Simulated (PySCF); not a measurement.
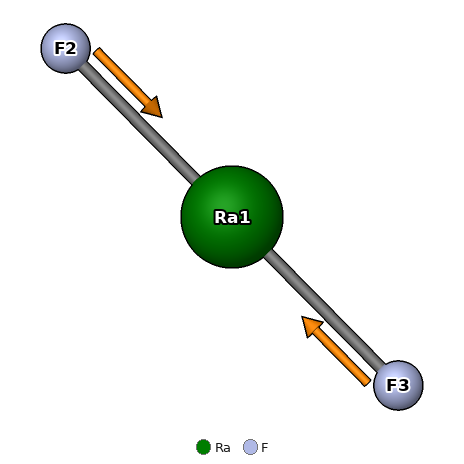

The arrows show one normal mode. The species is neutral and a spin singlet. Harmonic vibrations computed with RKS-based PBE, Ra cc-pVTZ-X2C, F x2c-TZVPall; spin-free X2C-1e, Gaussian nucleus; density fitting (PySCF 2.14.0) at a stationary point of the same level. It is a saddle point of order 2.

Question: Describe the motion.

Answer: Mostly in-phase stretching of 2 Ra–F bonds.

Question: Estimate its harmonic wavenumber.

Answer: 396 cm⁻¹, symmetry σg+ in D∞h, infrared intensity 0.0 km/mol; it is mode 4 of 4 counted from the lowest.

Run time: the PySCF run behind this (3 atoms in its input) took 1.7 min of wall time on 4 threads (processor not recorded).
